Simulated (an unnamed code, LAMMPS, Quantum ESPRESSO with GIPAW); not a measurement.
# Si4Al4Sr2O16: predicting 17O parameters site by site

The model is an aluminosilicate glass of 26 atoms, Si4Al4Sr2O16, relaxed by DFT.

```
Si Al Sr O
1.0
     6.87555   -0.12167   -0.22509
    -0.12167    6.98405   -0.04509
    -0.22509   -0.04509    7.10947
Si Al Sr O
4 4 2 16
Direct
  0.69327 0.70740 0.85966
  0.68229 0.56764 0.41805
  0.29349 0.07532 0.61915
  0.72131 0.14945 0.54138
  0.95229 0.46734 0.12277
  0.34200 0.73808 0.10958
  0.98886 0.09255 0.89673
  0.05856 0.03662 0.32557
  0.40338 0.26681 0.13010
  0.12092 0.55562 0.65322
  0.22423 0.94438 0.16640
  0.70249 0.64513 0.63452
  0.52829 0.05086 0.62736
  0.47482 0.76650 0.90527
  0.86928 0.86718 0.89857
  0.63122 0.33284 0.42029
  0.17723 0.54454 0.03808
  0.90436 0.57506 0.34349
  0.81440 0.00979 0.39235
  0.74329 0.51285 0.97773
  0.87199 0.22933 0.71221
  0.23435 0.14952 0.82704
  0.98046 0.21354 0.12049
  0.21684 0.23106 0.45512
  0.16562 0.88669 0.54324
  0.49890 0.64331 0.29156
```

Atoms are numbered through the whole cell, in this order.

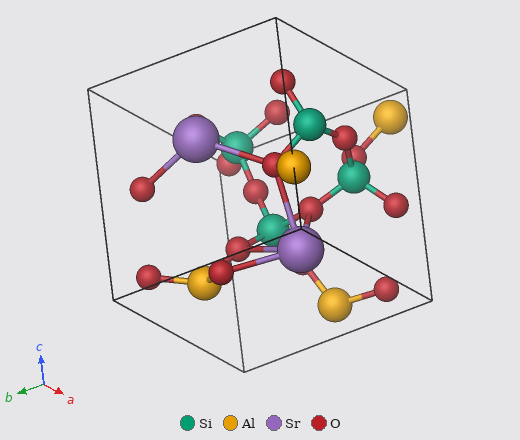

The relaxed model (silicon teal, aluminium orange, strontium purple, oxygen red).

| atom | surroundings | further | mean bond (Å) | bridge angle (°) |
| --- | --- | --- | --- | --- |
| O11 | bridging Al-O-Al | near 1 Sr | 1.761 | 142 |
| O12 | bridging Si-O-Si | near 1 Sr | 1.641 | 172 |
| O13 | bridging Si-O-Si | - | 1.630 | 139 |
| O14 | bridging Al-O-Si | - | 1.700 | 132 |
| O15 | bridging Al-O-Si | - | 1.689 | 158 |
| O16 | bridging Si-O-Si | near 1 Sr | 1.667 | 135 |
| O17 | bridging Al-O-Al | near 2 Sr | 1.774 | 131 |
| O18 | bridging Al-O-Si | near 1 Sr | 1.718 | 121 |
| O19 | bridging Al-O-Si | - | 1.694 | 123 |
| O20 | bridging Al-O-Si | near 1 Sr | 1.699 | 128 |
| O21 | bridging Al-O-Si | near 1 Sr | 1.712 | 127 |
| O22 | bridging Al-O-Si | near 1 Sr | 1.732 | 118 |
| O23 | O on 3 (AlAlAl) | near 1 Sr | 1.857 | - |
| O24 | bridging Al-O-Si | near 2 Sr | 1.790 | 91 |
| O25 | bridging Al-O-Si | near 1 Sr | 1.811 | 89 |
| O26 | bridging Al-O-Si | near 1 Sr | 1.695 | 165 |

Q: Estimate the NMR parameters of these atoms (PBE; GIPAW shieldings, PAW field gradients).

σ_iso holds no macroscopic shape term. C_Q is for 17O.

```csv
atom,σ_iso (ppm),span (ppm),C_Q (MHz),η_Q
O11,169.3,38.0,-2.75,0.60
O12,194.1,69.9,-6.40,0.28
O13,189.3,57.9,-5.70,0.16
O14,200.6,61.5,-4.16,0.48
O15,205.5,66.0,-5.07,0.24
O16,154.9,35.8,-4.99,0.60
O17,170.4,42.0,-1.76,0.76
O18,172.6,43.7,-4.10,0.60
O19,187.6,39.7,-4.20,0.77
O20,181.9,36.3,-3.82,0.82
O21,179.9,44.4,-3.96,0.82
O22,164.2,63.1,-3.45,0.97
O23,194.1,29.1,3.02,0.20
O24,152.5,37.0,-2.60,0.98
O25,128.0,111.7,2.94,0.74
O26,203.1,51.5,-4.97,0.04
```

Al-O-Si bridges have a mean P_Q of 4.2 MHz and Si-O-Si bridges 5.8 MHz, the drop that parts them in ¹⁷O MQMAS. Over the 10 sites of class bridging Al-O-Si, σ_iso rises with the mean bridging angle, by 0.92 ppm for each degree (correlation +0.91). The shares of structural units belong to this one small cell, cooled at 20 K/ps, and are not those of a real glass. In tests on four oxide crystals this set-up gave field gradients 4 to 9 % above those of a second PAW code at oxygen, and 6 % below at Al in corundum. Semilocal functionals place the empty d states of Sr too low, which deshields neighbouring O and F too much. The k mesh (2×2×2, shifted) is coarse and was not converged for this cell. The reference line of 17O has a scatter of 5.0 ppm.

Figure made from data computed with the unnamed code and Quantum ESPRESSO with GIPAW.

Wall times in the study that this comes from, which may hold more runs than are used here (PBE, SrAl2Si2O8, 26 atoms, k-mesh 2×2×2), on shared hosts:

| program | run | cutoff | hardware | wall time |
| --- | --- | --- | --- | --- |
| unnamed code | SCF and fields at the nuclei | 420 eV | 4 threads of Arm Neoverse N1 | 14 s |

Each time is that of one step. Some steps read the files of earlier runs, which need not all be listed here.

[Logs are printed without paths, hosts, clocks, repeated set-up lines and the standing remarks that a program may print on its own settings, such as how far it seeks lower states.]

[Hosts, paths, dates, database ids (printed as entryN), source tags and the programs' standing remarks are cut or masked in the printed files.]

[Where a shifted k mesh is named, it is that of the shielding runs; field gradients and relaxations by the unnamed code can have run on the unshifted mesh.]

[This study's Quantum ESPRESSO runs used a patched development version (8.0dev).]
